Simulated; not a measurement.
# Na₂Ca₃Mg₂Al₄Fe₂Si₁₂O₃₈ glass: pair distribution functions

A Na₂Ca₃Mg₂Al₄Fe₂Si₁₂O₃₈ glass at 2.77 g/cm³. 63 atoms were held at 3000 K as a melt, then quenched to 300 K at 10 K/ps, with Guillot and Sator's pair potential (2007) with the boron terms of Wang and co-workers (2018); the structure is a snapshot at 300 K. g(r) compares the number of pairs at each distance with that of a uniform spread of atoms; distances are smeared by 0.05 Å. Other pairs aren't drawn.

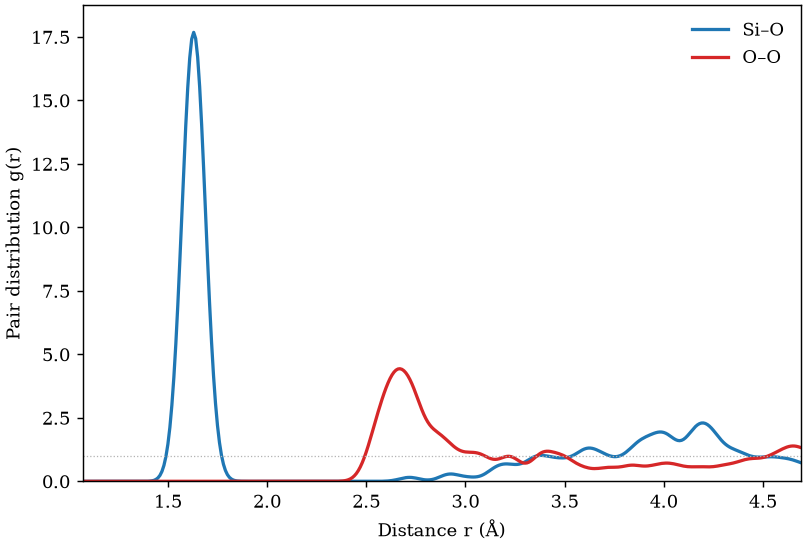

The Si–O bonds average 1.63 Å, with a spread of 0.03 Å, and no Si–O pair lies between 1.71 and 2.72 Å, so neighbours can be counted without a choice of cutoff: every Si atom has four. The first O–O peak is at 2.67 Å, 1.63 times the bond length; in a regular tetrahedron the edge is 1.63 times the distance from the centre to a corner. Beyond 4.7 Å, half the width of the box, the cell's own copies would show.

Unless a measurement is named, the values are calculated.

Run time: 6.7 min on 4 threads of Arm Neoverse V2, shared host (SCF and DOS, PBE, spin-polarised, Na2Ca3Mg2Al4Fe2Si12O38, 63 atoms, k-mesh 2×2×2, cutoff 420 eV).
